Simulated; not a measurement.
**CdSn2: a trial structure relaxed**

Where does CdSn2 go from the start given, AlB2 type (P6/mmm, No. 191)?

Computed with an electronic-structure code (DFT PBE, scalar-relativistic, plane waves, PAW, unless a step's input says otherwise).

### Step 1. Starting point

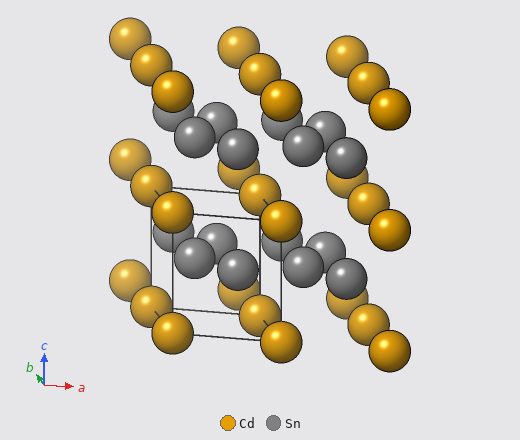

The starting structure, seen slightly off an axis (cadmium amber, tin grey). 2×2×2 cells are drawn. Atoms on the faces are drawn again on the opposite ones.

As a file:

```
Cd Sn
1.0
     4.22663    0.00000    0.00000
    -2.11331    3.66037    0.00000
     0.00000    0.00000    4.56363
Cd Sn
1 2
Direct
  0.00000 0.00000 0.00000
  0.33333 0.66667 0.50000
  0.66667 0.33333 0.50000
```

### Step 2. A first look at the start

File input.yaml:

```yaml
crystal:
  lattice:
    - [4.226628024, 0.0, 0.0]
    - [-2.113314012, 3.6603672412, 0.0]
    - [0.0, 0.0, 4.5636349097]
  atoms:
    - { symbol: Cd, position: [0.0, 0.0, 0.0] }
    - { symbol: Sn, position: [0.3333333333, 0.6666666667, 0.5] }
    - { symbol: Sn, position: [0.6666666667, 0.3333333333, 0.5] }
basis:
  ecutwfc: 420
kpoints:
  mp_grid: { grid: [6, 6, 4] }
hamiltonian:
  xc: pbe
scf:
  occupations: { method: gaussian, width: 0.1 }
  lower_state_search: "off"
output:
  forces: true
  stress: true
  eigenvalues: true
```

Run with:

```bash
$ dft run input.yaml --threads 1 --pin off --max-ram 2560MiB --backend cpu --events-out ev --progress --plain --runs-dir out
```

Standard output, cut to the lines that bear on the results:

```text
[...]
SCF converged after 6 iterations
Free energy (F): -20299.528826 eV
[...]
E sigma→0 (E₀):  -20299.526064 eV
Entropy (-TS):   -0.005523 eV (-1.841 meV/atom)
Fermi energy:    13.415733 eV
[...]
--- Forces (eV/Å), atoms counted from 1 ---
  atom   1  Cd     0.00000000     0.00000000     0.00000000
  atom   2  Sn    -0.00000000    -0.00000000     0.00000000
  atom   3  Sn    -0.00000000     0.00000000     0.00000000
[...]
--- Stress (GPa, compression-positive) ---
       41.593399       0.000000       0.000000
        0.000000      41.593399       0.000000
        0.000000       0.000000       6.286849
  P = ⅓ Tr σ = 29.8245 GPa (298.245 kbar)
--- Band table (eV; the first three rows and the last of 21) ---
[...]
```

It took 2.1 s on 1 thread of Arm Neoverse V2, shared host; peak memory 0.34 GiB.

From the probe: pressure 29.8 GPa, largest force 0.00 eV/Å, gap on this mesh none (metal). With stress or forces this large, a rough relaxation on a coarse mesh goes ahead of the careful one.

### Step 3. Rough relaxation on the coarse mesh

input.yaml, as its differences from that of step 2:

```diff
@@ -22 +22,6 @@
   eigenvalues: true
+relax:
+  adjacent_minimum: "off"
+  f_tol: 0.04
+  max_steps: 70
+  cell: { stress_tol: 0.4 }
```

Run with:

```bash
$ dft run input.yaml --threads 1 --pin off --max-ram 2560MiB --backend cpu --events-out ev --progress --plain --runs-dir out
```

Standard output:

```text
Warning: RAYON_NUM_THREADS=1 ignored (pool sized by the plan → 1); use --threads N
Engine: dft, aarch64-unknown-linux-gnu
Pseudopotentials: kind: paw
Pseudopotential: Cd, paw, valence charge 20, recommended cutoff 420 eV (normal), Cd.paw
Pseudopotential: Sn, paw, valence charge 14, recommended cutoff 420 eV (normal), Sn.paw
Functional definition: PBE
  parameter kappa = 0.804
  parameter beta = 0.06672455060314922
  exchange = pbe_x(kappa = kappa, mu = beta*pi^2/3)
  correlation = pbe_c(beta = beta)
Crystal: 3 atoms, lattice volume = 70.604 Å³
Basis set: ecut = 420 eV, 1389 PW (Γ), exchange–correlation on 60×60×64 points (8 copies of the dense FFT grid, shifted against one another)
Bands: 29, of which v1, the nominal top of the filled ones, is band 24 counted from 1 (23 counted from 0)
Symmetry: 24 space group operations
Space group: P6/mmm (ITA 191), of the structure as read, at distance tolerance 4.1e-5 Å
k-points: 21 of 144
Non-local potential: Cd, projectors of the file, l = 0: 3, l = 1: 2, l = 2: 2, l = 3: 1
Non-local potential: Sn, projectors of the file, l = 0: 2, l = 1: 2, l = 2: 2, l = 3: 2
PAW form: soft (Blöchl's): semilocal exchange-correlation on the pseudo side does not see the compensation charge
PAW one-centre angular grid: Cd, 590 points (default); XC on 64 Gauss nodes
PAW one-centre angular grid: Sn, 590 points (default); XC on 64 Gauss nodes
Initial density: superposition of atomic densities (neutral atoms: chi_scale 0, normalization atom), corrected by the library's trained network
Initial wavefunctions: pseudopotential atomic-orbital guess
Functional: x = pbe(κ = 0.804, μ = 0.2195149727645171), c = pbe(β = 0.06672455060314922)
SCF iter   1: F=—  HF=-20299.531544 eV  |F-HF|=—  |Δ(HF+E_count)|=         —  Δρ=2.70e-3  dr2=1.22e-2  ethr=1.77e-3  ⟨swp⟩=7.3  Hψ=2774  notcnv=0
preconditioner: auto → Resta (q_TF=auto, 2.558 Å⁻¹)  ε∞=3.4  [insulator: Δε(μ)=0.141 eV  Ē_g=18.120 eV  σ=0.100 eV  W_gap=0.63  n_scr=20 (ndim 8)  ℏωp=27.9 eV  f_vac=0.000  D(μ)=1.16/eV (n_scr^D=8)  ε∞_Penn≈3.4]
SCF iter   2: F=—  HF=-20299.529332 eV  |F-HF|=—  |Δ(HF+E_count)|=   2.21e-3  Δρ=1.58e-3  dr2=3.09e-3  ethr=2.55e-5  ⟨swp⟩=1.7  Hψ=866  notcnv=0
SCF iter   3: F=—  HF=-20299.528822 eV  |F-HF|=—  |Δ(HF+E_count)|=   5.10e-4  Δρ=4.99e-4  dr2=1.62e-4  ethr=6.43e-6  ⟨swp⟩=2.1  Hψ=748  notcnv=0
SCF iter   4: F=—  HF=-20299.528811 eV  |F-HF|=—  |Δ(HF+E_count)|=   1.06e-5  Δρ=1.17e-4  dr2=8.68e-6  ethr=3.37e-7  ⟨swp⟩=2.0  Hψ=1045  notcnv=0
SCF iter   5: F=—  HF=-20299.528825 eV  |F-HF|=—  |Δ(HF+E_count)|=   1.39e-5  Δρ=2.83e-5  dr2=4.80e-7  ethr=1.81e-8  ⟨swp⟩=2.0  Hψ=808  notcnv=0
SCF iter   6: F=-20299.528826 eV  HF=-20299.528826 eV  |F-HF|=3.41e-9  |Δ(HF+E_count)|=   2.94e-7  Δρ=4.84e-6  dr2=2.00e-8  ethr=2.08e-10  ⟨swp⟩=8.2  Hψ=2915  notcnv=0
SCF 1 converged in 6 iterations: F = -20299.528826 eV  dr2 = 2.00e-8
relax step   1: F+E_penalty+E_count = -20299.52882565 eV  Δ(F+E_penalty+E_count) = +0.000e0 eV  max|allowed force component| = 4.318e-17 eV/Å  Δτ_max = 0.0000 Å  P = +29.825 GPa  Ω = 70.604 Å³  (6 SCF iters, dr2 threshold 1.00e-7 eV, accepted)
Crystal: 3 atoms, lattice volume = 78.188 Å³
Basis set: ecut = 420 eV, 1509 PW (Γ), exchange–correlation on 60×60×64 points (8 copies of the dense FFT grid, shifted against one another)
Initial density: handed on by an earlier stage of this run
Initial wavefunctions: those handed on with the density
iter 1 solved again at ethr=2.40e-5 eV; its pass at ethr=3.10e-3 eV (dr2=1.15e-2 eV) is discarded
SCF iter   1: F=—  HF=-20300.917023 eV  |F-HF|=—  |Δ(HF+E_count)|=         —  Δρ=4.19e-3  dr2=1.21e-2  ethr=2.40e-5  ⟨swp⟩=1.9  Hψ=3741  notcnv=0
preconditioner: auto → Resta (q_TF=auto, 2.515 Å⁻¹)  ε∞=3.3  [insulator: Δε(μ)=0.309 eV  Ē_g=17.655 eV  σ=0.100 eV  W_gap=0.55  n_scr=20 (ndim 8)  ℏωp=26.6 eV  f_vac=0.000  D(μ)=1.49/eV (n_scr^D=8)  ε∞_Penn≈3.3]
SCF iter   2: F=—  HF=-20300.915606 eV  |F-HF|=—  |Δ(HF+E_count)|=   1.42e-3  Δρ=2.36e-3  dr2=3.56e-3  ethr=2.40e-5  ⟨swp⟩=1.2  Hψ=639  notcnv=0
SCF iter   3: F=—  HF=-20300.915436 eV  |F-HF|=—  |Δ(HF+E_count)|=   1.70e-4  Δρ=5.07e-4  dr2=1.38e-4  ethr=7.42e-6  ⟨swp⟩=2.1  Hψ=842  notcnv=0
SCF iter   4: F=—  HF=-20300.915439 eV  |F-HF|=—  |Δ(HF+E_count)|=   3.14e-6  Δρ=1.26e-4  dr2=1.66e-5  ethr=2.88e-7  ⟨swp⟩=2.0  Hψ=1075  notcnv=0
SCF iter   5: F=—  HF=-20300.915442 eV  |F-HF|=—  |Δ(HF+E_count)|=   3.31e-6  Δρ=3.49e-5  dr2=1.16e-6  ethr=3.45e-8  ⟨swp⟩=2.0  Hψ=816  notcnv=0
SCF iter   6: F=-20300.915443 eV  HF=-20300.915443 eV  |F-HF|=2.17e-8  |Δ(HF+E_count)|=   2.43e-7  Δρ=1.08e-5  dr2=7.74e-8  ethr=6.25e-10  ⟨swp⟩=6.8  Hψ=2718  notcnv=0
SCF 2 converged in 6 iterations: F = -20300.915443 eV  dr2 = 7.74e-8
relax step   2: F+E_penalty+E_count = -20300.91544271 eV  Δ(F+E_penalty+E_count) = -1.387e0 eV  max|allowed force component| = 8.404e-17 eV/Å  Δτ_max = 0.0000 Å  P = +15.426 GPa  Ω = 78.188 Å³  energy of the carried Pulay correction = -2.950e-3 eV  (6 SCF iters, dr2 threshold 3.00e-7 eV, accepted)
Crystal: 3 atoms, lattice volume = 85.597 Å³
Basis set: ecut = 420 eV, 1677 PW (Γ), exchange–correlation on 60×60×64 points (8 copies of the dense FFT grid, shifted against one another)
iter 1 solved again at ethr=2.06e-5 eV; its pass at ethr=3.10e-3 eV (dr2=9.90e-3 eV) is discarded
SCF iter   1: F=—  HF=-20301.633958 eV  |F-HF|=—  |Δ(HF+E_count)|=         —  Δρ=3.40e-3  dr2=9.82e-3  ethr=2.06e-5  ⟨swp⟩=1.8  Hψ=3844  notcnv=0
preconditioner: auto → Resta (q_TF=auto, 2.478 Å⁻¹)  ε∞=3.2  [insulator: Δε(μ)=0.244 eV  Ē_g=17.238 eV  σ=0.100 eV  W_gap=0.81  n_scr=20 (ndim 8)  ℏωp=25.4 eV  f_vac=0.000  D(μ)=0.98/eV (n_scr^D=2)  ε∞_Penn≈3.2]
SCF iter   2: F=—  HF=-20301.633204 eV  |F-HF|=—  |Δ(HF+E_count)|=   7.54e-4  Δρ=1.98e-3  dr2=3.20e-3  ethr=2.05e-5  ⟨swp⟩=1.0  Hψ=609  notcnv=0
SCF iter   3: F=—  HF=-20301.633176 eV  |F-HF|=—  |Δ(HF+E_count)|=   2.76e-5  Δρ=3.96e-4  dr2=9.89e-5  ethr=6.67e-6  ⟨swp⟩=2.0  Hψ=817  notcnv=0
SCF iter   4: F=—  HF=-20301.633186 eV  |F-HF|=—  |Δ(HF+E_count)|=   9.90e-6  Δρ=1.05e-4  dr2=1.33e-5  ethr=2.06e-7  ⟨swp⟩=2.0  Hψ=1080  notcnv=0
SCF iter   5: F=—  HF=-20301.633192 eV  |F-HF|=—  |Δ(HF+E_count)|=   5.97e-6  Δρ=3.86e-5  dr2=1.50e-6  ethr=2.77e-8  ⟨swp⟩=2.0  Hψ=808  notcnv=0
SCF iter   6: F=-20301.633193 eV  HF=-20301.633192 eV  |F-HF|=3.67e-8  |Δ(HF+E_count)|=   2.46e-7  Δρ=8.07e-6  dr2=5.24e-8  ethr=6.25e-10  ⟨swp⟩=7.1  Hψ=2827  notcnv=0
SCF 3 converged in 6 iterations: F = -20301.633193 eV  dr2 = 5.24e-8
relax step   3: F+E_penalty+E_count = -20301.63319251 eV  Δ(F+E_penalty+E_count) = -7.177e-1 eV  max|allowed force component| = 5.089e-17 eV/Å  Δτ_max = 0.0000 Å  P = +6.516 GPa  Ω = 85.597 Å³  energy of the carried Pulay correction = -5.561e-3 eV  (6 SCF iters, dr2 threshold 3.00e-7 eV, accepted)
[... from here on, the SCF cycles and remarks between the steps are left out ...]
relax step   4: F+E_penalty+E_count = -20301.96792216 eV  Δ(F+E_penalty+E_count) = -3.347e-1 eV  max|allowed force component| = 6.785e-17 eV/Å  Δτ_max = 0.0000 Å  P = +1.737 GPa  Ω = 90.332 Å³  energy of the carried Pulay correction = -7.124e-3 eV  (6 SCF iters, dr2 threshold 3.00e-7 eV, accepted)
relax step   5: F+E_penalty+E_count = -20302.08177344 eV  Δ(F+E_penalty+E_count) = -1.139e-1 eV  max|allowed force component| = 1.850e-16 eV/Å  Δτ_max = 0.0000 Å  P = -0.394 GPa  Ω = 90.845 Å³  energy of the carried Pulay correction = -7.312e-3 eV  (6 SCF iters, dr2 threshold 3.00e-7 eV, accepted)
relax step   6: F+E_penalty+E_count = -20302.18101606 eV  Δ(F+E_penalty+E_count) = -9.924e-2 eV  max|allowed force component| = 1.850e-17 eV/Å  Δτ_max = 0.0000 Å  P = -1.391 GPa  Ω = 88.594 Å³  energy of the carried Pulay correction = -6.620e-3 eV  (6 SCF iters, dr2 threshold 3.00e-7 eV, accepted)
relax step   7: F+E_penalty+E_count = -20302.28825408 eV  Δ(F+E_penalty+E_count) = -1.072e-1 eV  max|allowed force component| = 2.159e-16 eV/Å  Δτ_max = 0.0000 Å  P = -1.537 GPa  Ω = 85.352 Å³  energy of the carried Pulay correction = -5.575e-3 eV  (6 SCF iters, dr2 threshold 3.00e-7 eV, accepted)
relax step   8: F+E_penalty+E_count = -20302.34658896 eV  Δ(F+E_penalty+E_count) = -5.833e-2 eV  max|allowed force component| = 1.604e-16 eV/Å  Δτ_max = 0.0000 Å  P = -0.544 GPa  Ω = 80.891 Å³  energy of the carried Pulay correction = -4.053e-3 eV  (5 SCF iters, dr2 threshold 3.00e-7 eV, accepted)
relax step   9: F+E_penalty+E_count = -20302.34821766 eV  Δ(F+E_penalty+E_count) = -1.629e-3 eV  max|allowed force component| = 1.480e-16 eV/Å  Δτ_max = 0.0000 Å  P = +0.380 GPa  Ω = 79.583 Å³  energy of the carried Pulay correction = -3.585e-3 eV  (4 SCF iters, dr2 threshold 3.00e-7 eV, accepted)
relax step  10: F+E_penalty+E_count = -20302.34896345 eV  Δ(F+E_penalty+E_count) = -7.458e-4 eV  max|allowed force component| = 1.110e-16 eV/Å  Δτ_max = 0.0000 Å  P = -0.012 GPa  Ω = 79.746 Å³  energy of the carried Pulay correction = -3.646e-3 eV  (4 SCF iters, dr2 threshold 3.00e-7 eV, accepted)
relax step  11: F+E_penalty+E_count = -20302.45120678 eV  Δ(F+E_penalty+E_count) = -1.022e-1 eV  max|allowed force component| = 7.401e-17 eV/Å  Δτ_max = 0.0000 Å  P = +2.166 GPa  Ω = 79.746 Å³  stress off target by 3.21e0 GPa  SCF on the basis re-selected at this cell (its energy is not comparable with the rows above)  (7 SCF iters)
relax step  12: F+E_penalty+E_count = -20302.47864811 eV  Δ(F+E_penalty+E_count) = -2.744e-2 eV  max|allowed force component| = 1.974e-16 eV/Å  Δτ_max = 0.0000 Å  P = +1.050 GPa  Ω = 80.374 Å³  energy of the carried Pulay correction = -1.622e-4 eV  (5 SCF iters, dr2 threshold 3.00e-7 eV, accepted)
relax step  13: F+E_penalty+E_count = -20302.48472564 eV  Δ(F+E_penalty+E_count) = -6.078e-3 eV  max|allowed force component| = 3.701e-17 eV/Å  Δτ_max = 0.0000 Å  P = -0.201 GPa  Ω = 83.233 Å³  energy of the carried Pulay correction = -8.573e-4 eV  (6 SCF iters, dr2 threshold 3.00e-7 eV, accepted)
relax step  14: F+E_penalty+E_count = -20302.48569514 eV  Δ(F+E_penalty+E_count) = -9.695e-4 eV  max|allowed force component| = 2.190e-16 eV/Å  Δτ_max = 0.0000 Å  P = -0.015 GPa  Ω = 82.614 Å³  energy of the carried Pulay correction = -7.084e-4 eV  (5 SCF iters, dr2 threshold 3.00e-7 eV, accepted)
iter 1 solved again at ethr=3.85e-8 eV; its pass at ethr=3.10e-3 eV (dr2=1.85e-5 eV) is discarded
SCF iter   1: F=—  HF=-20302.486321 eV  |F-HF|=—  |Δ(HF+E_count)|=         —  Δρ=6.39e-5  dr2=6.34e-7  ethr=3.85e-8  ⟨swp⟩=3.9  Hψ=4122  notcnv=0
preconditioner: auto → Kerker (q_TF=auto, 2.492 Å⁻¹)  [metal: Δε(μ)=0.028 eV  Ē_g=17.000 eV  σ=0.100 eV  W_gap=0.15  n_scr=26 (ndim 8)  ℏωp=25.8 eV  f_vac=0.000  D(μ)=2.43/eV (n_scr^D=20)]
SCF iter   2: F=—  HF=-20302.486342 eV  |F-HF|=—  |Δ(HF+E_count)|=   2.12e-5  Δρ=3.14e-5  dr2=1.70e-7  ethr=1.32e-9  ⟨swp⟩=2.0  Hψ=1076  notcnv=0
SCF iter   3: F=—  HF=-20302.486342 eV  |F-HF|=—  |Δ(HF+E_count)|=   1.85e-7  Δρ=7.64e-6  dr2=1.87e-8  ethr=3.55e-10  ⟨swp⟩=2.0  Hψ=813  notcnv=0
SCF iter   4: F=—  HF=-20302.486342 eV  |F-HF|=—  |Δ(HF+E_count)|=   9.48e-9  Δρ=1.18e-6  dr2=2.10e-9  ethr=3.89e-11  ⟨swp⟩=2.0  Hψ=816  notcnv=0
SCF iter   5: F=-20302.486342 eV  HF=-20302.486342 eV  |F-HF|=1.06e-10  |Δ(HF+E_count)|=  2.18e-11  Δρ=3.91e-7  dr2=2.66e-10  ethr=4.00e-12  ⟨swp⟩=5.1  Hψ=2192  notcnv=0
SCF 15 converged in 5 iterations: F = -20302.486342 eV  dr2 = 2.66e-10
relax step  15: F+E_penalty+E_count = -20302.48634226 eV  Δ(F+E_penalty+E_count) = -6.471e-4 eV  max|allowed force component| = 2.128e-16 eV/Å  Δτ_max = 0.0000 Å  P = -0.020 GPa  Ω = 82.614 Å³  stress off target by 2.79e-2 GPa  SCF on the basis re-selected at this cell (its energy is not comparable with the rows above)  (5 SCF iters)
basis re-selected at this cell: Δ(F+E_penalty+E_count) = -6.471e-4 eV, ΔP = -0.005 GPa vs the last step (what re-selecting the basis moved, of the pressure what is left beyond the Pulay correction that the steps carried, after the strain that the cell walked since its last selection, with what the two solves' SCF thresholds leave and, on support functions, any second-order correction that the steps lacked; it is no measure of the basis error at this ecutwfc). This SCF's stress stands 2.79e-2 GPa from its target on what of the cell is left free (relax.cell.stress_tol is 4.00e-1 GPa) and its largest allowed force component is 2.13e-16 eV/Å (relax.f_tol is 4.00e-2 eV/Å): within both
SCF converged after 5 iterations
Free energy (F): -20302.486342 eV
Harris-Foulkes:  -20302.486342 eV  (|F-HF|=1.06e-10)
Internal energy: -20302.474208 eV  (E = F + TS)
E sigma→0 (E₀):  -20302.480275 eV
Entropy (-TS):   -0.012135 eV (-4.045 meV/atom)
Fermi energy:    10.503537 eV
--- Per-component energies (eV) ---
  E_band       = -634.180890
  E_kinetic    = 876.380808
  E_local      = -5156.385640  (includes V_loc(G=0)·N_el)
  E_nonlocal   = -32.762939
  E_hartree    = 2669.261650
  E_xc         = -941.706017
  E_vxc        = -413.204465  (∫ρ·V_xc dr)
  E_paw        = -12353.227773  (= ΣΔE_a)
  E_vpaw       = -1246.732273  (= ΣTr[D̂ρ^β])
  E_aug_tail   = 0.000012  (compensation charges beyond the density's cutoff)
  E_ewald      = -5364.034310
  E_smearing   = -0.012135  (= −TS)
  E_closure    = 0.000000  (closes the sum)
  Σ components = -20302.486342   (vs F -20302.486342, Δ=0.00e0)
--- Forces (eV/Å), atoms counted from 1 ---
  atom   1  Cd    -0.00000000    -0.00000000     0.00000000
  atom   2  Sn     0.00000000    -0.00000000     0.00000000
  atom   3  Sn     0.00000000     0.00000000     0.00000000
  max |Σ_I F_I| component: 2.78e-17 eV/Å
--- Stress (GPa, compression-positive) ---
       -0.027884      -0.000000       0.000000
        0.000000      -0.027884       0.000000
        0.000000       0.000000      -0.005499
  P = ⅓ Tr σ = -0.0204 GPa (-0.204 kbar)
--- Band table (eV; the first three rows and the last of 21) ---
  k-point 0: bands = ["-92.0164", "-53.0746", "-53.0704", "-53.0704", "-10.9756", "-10.9077", "-10.9077", "-10.8572", "-10.8572", "-10.8210", "-10.7942", "-10.7942", "-10.7743", "-10.7743", "0.3458", "1.8821", "2.0321", "2.0321", "2.1948", "2.1948", "6.1010", "8.7043", "8.7043", "9.3416", "10.1086", "10.1086", "12.9691", "16.7517", "17.7430"]
  k-point 1: bands = ["-92.0164", "-53.0766", "-53.0703", "-53.0703", "-10.9266", "-10.9060", "-10.9060", "-10.8772", "-10.8772", "-10.7934", "-10.7934", "-10.7879", "-10.7879", "-10.7662", "1.0481", "2.0734", "2.0734", "2.0801", "2.0801", "2.0927", "6.7974", "8.2975", "9.2076", "9.2076", "10.7976", "11.0518", "11.0518", "13.9976", "17.0836"]
  k-point 2: bands = ["-92.0163", "-53.0786", "-53.0702", "-53.0702", "-10.9039", "-10.9039", "-10.8973", "-10.8973", "-10.8775", "-10.8033", "-10.8033", "-10.7906", "-10.7906", "-10.7110", "1.9722", "1.9722", "2.1137", "2.1137", "2.2400", "2.3279", "5.7785", "8.1269", "9.9019", "9.9019", "11.0159", "12.7208", "13.0247", "13.3515", "13.3515"]
  k-point 20: bands = ["-92.0163", "-53.0786", "-53.0702", "-53.0702", "-11.0006", "-10.9107", "-10.9101", "-10.9101", "-10.8510", "-10.8510", "-10.7908", "-10.7288", "-10.7288", "-10.6868", "1.8124", "1.8124", "2.1071", "2.1071", "2.3061", "4.5012", "4.5012", "7.4394", "8.0052", "8.0052", "9.0151", "13.6127", "13.6127", "13.8623", "15.8422"]
--- Relaxed structure (13 steps of the walk, 13 accepted, 2 SCFs on fresh bases) ---
  F+E_penalty+E_count = -20302.48634226 eV   max|allowed force component| = 2.128e-16 eV/Å   (the final SCF, on the basis selected at the relaxed cell)
  cell:  # Å, volume = 82.6141 Å³
    - [5.236942574553693, 0.0, 0.0]
    - [-2.6184712872768463, 4.535325307723779, 0.0]
    - [0.0, 0.0, 3.4783085838044236]
  atoms:
    - { symbol: Cd, position: [-2.588477748707333e-34, -4.063105703638173e-34, 0.0] }
    - { symbol: Sn, position: [0.3333333333333333, 0.6666666666666666, 0.5] }
    - { symbol: Sn, position: [0.6666666666666666, 0.3333333333333333, 0.5] }
```

It took 36 s on 1 thread of Arm Neoverse V2, shared host; peak memory 0.36 GiB.

Step by step:

```csv
step,energy from step 1 (eV/cell),largest force component (eV/Å),pressure (GPa),volume (Å³)
1,0.0000,0.0000,29.82,70.60
2,-1.3866,0.0000,15.43,78.19
3,-2.1044,0.0000,6.52,85.60
4,-2.4391,0.0000,1.74,90.33
5,-2.5529,0.0000,-0.39,90.85
6,-2.6522,0.0000,-1.39,88.59
7,-2.7594,0.0000,-1.54,85.35
8,-2.8178,0.0000,-0.54,80.89
9,-2.8194,0.0000,0.38,79.58
10,-2.8201,0.0000,-0.01,79.75
11,-2.9224,0.0000,2.17,79.75
12,-2.9498,0.0000,1.05,80.37
13,-2.9559,0.0000,-0.20,83.23
14,-2.9569,0.0000,-0.02,82.61
15,-2.9575,0.0000,-0.02,82.61
```

Step 1 is the start. Steps 11, 15 each repeat the geometry before them on a plane-wave basis chosen anew, so the energy can jump there without any move.

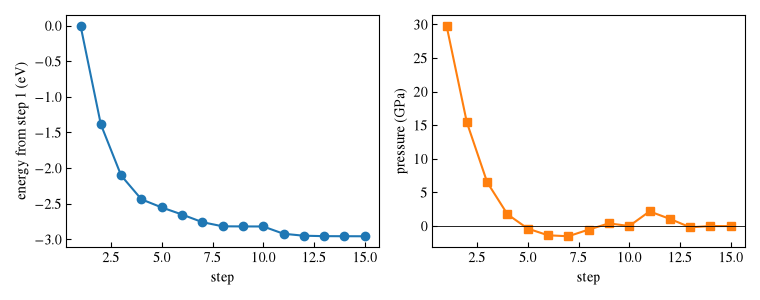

Energy and pressure along the relaxation.

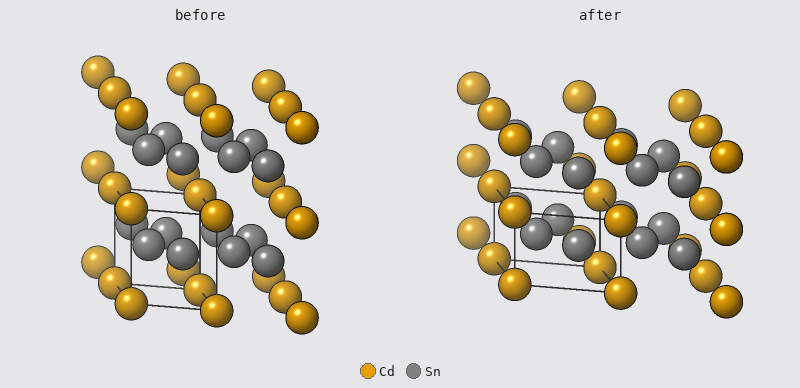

Before and after, at one scale.

|  | before | after | change |
| --- | --- | --- | --- |
| a (Å) | 4.227 | 5.237 | +23.9 % |
| b (Å) | 4.227 | 5.237 | +23.9 % |
| c (Å) | 4.564 | 3.478 | -23.8 % |
| volume (Å³/atom) | 23.53 | 27.54 | +17.0 % |
| shortest distance (Å) | 2.440 | 3.024 | +23.9 % |
| space group (0.01 Å) | P6/mmm | P6/mmm | same |

Forces and stress were held to the start's 24 operations: a distortion of lower symmetry was not tested.

(Continued in part 2 of 2.)
